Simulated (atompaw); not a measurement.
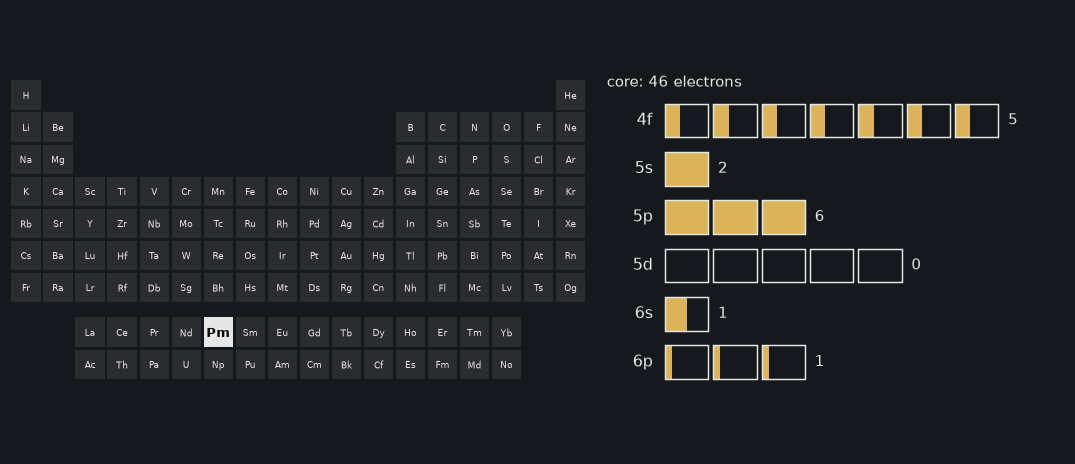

Figure 1. Left, the place of promethium in the periodic table; right, the valence shells of the reference configuration: a box for each of the 2l + 1 orbitals, shaded by the share of the shell that is filled, with the electron count at the right.

## Pseudopotential generation for Pm

System: promethium (Pm, Z = 61), core [Kr] 4d10, reference valence 4f5 5s2 5p6 5d0 6s1 6p1, valence charge 15.
Method: PAW (atompaw) potential, PBE, scalar-relativistic, made with atompaw 4.2.0.5.

The input:
```
Pm 61
GGA-PBE scalarrelativistic loggrid 2001 logderivrange -5 5 251
6 6 5 4 0 0
6 0 1
6 1 1
5 2 0
4 3 5
0 0 0
c
c
c
c
v
v
c
c
c
v
v
c
c
v
v
3
3.00 2.50 2.80 2.50
n
n
y
0.15
n
y
2.1
n
custom rrkj gramschmidtortho besselshape
4 -0.5 troulliermartins
2.55
3.00
2.00
3.00
3.00
2.90
1.40
1.40
```

The lines that ask for output files, and the closing END, are left off the end of the input.

Hardware: 1 CPU thread, shared host.

Launched with:
```bash
atompaw < Pm.input > Pm.log
```

The program's output:
```
 Completed calculations for Pm (AE)

 Exchange-correlation type: GGA, Perdew-Burke-Ernzerhof

 Radial integration grid is logarithmic
 r0 =   1.1058793E-04 h =   6.7458638E-03   n =      2001 rmax =   8.0000000E+01

 Scalar relativistic calculation

 AEatom converged in  38 iterations
   nz     =  61.00
   delta  =       1.209328214132E-14

 All Electron Orbital energies:
  n  l      occupancy      energy
  1  0      2.0000000E+00 -3.3093316E+03
  2  0      2.0000000E+00 -5.3812759E+02
  3  0      2.0000000E+00 -1.1741651E+02
  4  0      2.0000000E+00 -2.3417306E+01
  5  0      2.0000000E+00 -3.1714598E+00
  6  0      1.0000000E+00 -3.1081004E-01
  2  1      6.0000000E+00 -4.8054519E+02
  3  1      6.0000000E+00 -9.9338631E+01
  4  1      6.0000000E+00 -1.7486391E+01
  5  1      6.0000000E+00 -1.7591715E+00
  6  1      1.0000000E+00 -1.3100355E-01
  3  2      1.0000000E+01 -7.4573189E+01
  4  2      1.0000000E+01 -9.1123427E+00
  5  2      0.0000000E+00 -2.0161721E-01
  4  3      5.0000000E+00 -2.4848907E-01

 Total energy
   Total                    :   -20040.95652806159706

 ---
 Completed calculations for Pm (SC)

 Exchange-correlation type: GGA, Perdew-Burke-Ernzerhof

 Radial integration grid is logarithmic
 r0 =   1.1058793E-04 h =   6.7458638E-03   n =      2001 rmax =   8.0000000E+01

 Scalar relativistic calculation

 SCatom converged in   7 iterations
   nz     =  61.00
   delta  =       4.380094932030E-15

 Valence Electron Orbital energies:
  n  l      occupancy      energy
   5  0      2.0000000E+00 -3.1714598E+00
   6  0      1.0000000E+00 -3.1081004E-01
   5  1      6.0000000E+00 -1.7591715E+00
   6  1      1.0000000E+00 -1.3100355E-01
   5  2      0.0000000E+00 -2.0161721E-01
   4  3      5.0000000E+00 -2.4848908E-01

 Total energy
   Total                    :   -20040.95652806822909
   Valence                  :     -568.70397753116208

 PAW parameters:
       lmax =            3
         rc =    3.0147036244253580
        irc =         1515
   rc_shape =    2.5126949783284545
    rc_vloc =    2.8180363904734564
    rc_core =    2.5126949783284545
   Vloc: Norm-conserving Troullier-Martins with l= 4;e=  -5.0000E-01
   Projector type: RRKJ pseudization + Gram-Schmidt ortho.
   Bessel compensation charge shape zeroed at   2.5127E+00

 Number of basis functions     8
 No.   n  nodes  l      Energy         Cp coeff         Occ
  1    5    4    0   -0.3171460E+01  0.1000000E+01  0.2000000E+01
  2    6    5    0   -0.3108100E+00  0.1035674E+01  0.1000000E+01
  3    5    3    1   -0.1759172E+01  0.1000000E+01  0.6000000E+01
  4    6    4    1   -0.1310036E+00 -0.3323559E+00  0.1000000E+01
  5    5    2    2   -0.2016172E+00  0.1000000E+01  0.0000000E+00
  6  999    3    2    0.1500000E+00 -0.4992423E-02  0.0000000E+00
  7    4    0    3   -0.2484891E+00  0.1000000E+01  0.5000000E+01
  8  999    1    3    0.2100000E+01  0.4039651E+00  0.0000000E+00

 Eigenvalues of overlap operator (in the basis of projectors):
    1       -3.98749161E-01
    2        3.84251850E-01
    3        1.83255886E+00
    4        8.42879424E+00
    5        1.31672699E+01
    6        2.83043500E+01
    7        6.59002711E+01
    8        1.73770691E+03

The overlap operator has at least one negative eigenvalue!
It might be not positive definite...
Program is stopping.
This probably means that your projectors are too similar
or that your PAW basis is incomplete.
Advice: try to change your input parameters (f.i. : reference energies).
```

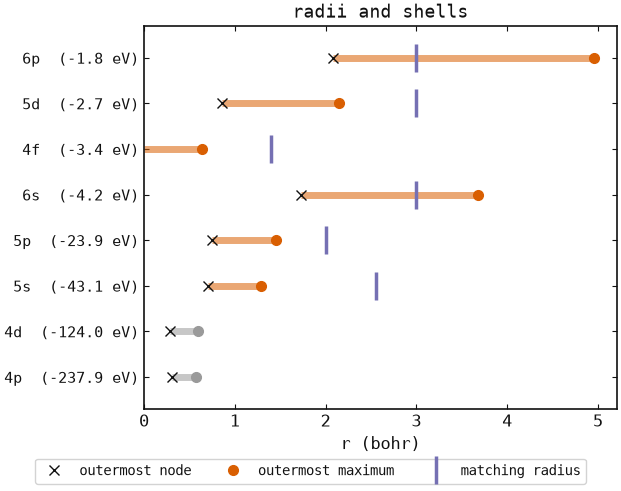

Figure 2. Outer shells of the all-electron reference atom: each bar runs from the outermost node (or the nucleus) to the outermost maximum of u(r); the tick is the radius chosen for the pseudo-wave. Shells without a tick have no pseudo-wave of their own. Levels, nodes and maxima are from ld1.x, scalar-relativistic.

- Radii against the shells: 5s: 2.55 bohr, outside the maximum; 5p: 2.00 bohr, outside the maximum; 6s: 3.00 bohr, between node and maximum; 4f: 1.40 bohr, outside the maximum; 5d: 3.00 bohr, outside the maximum; 6p: 3.00 bohr, between node and maximum.

What the run reported:

| quantity | value |
| --- | --- |
| outcome | ended with an error |
| wall time | 21 s |

Diagnosis:

The generator stopped with the message “atompaw: The overlap operator has at least one negative eigenvalue!”. In words: the overlap operator built from these waves and projectors is not positive definite.
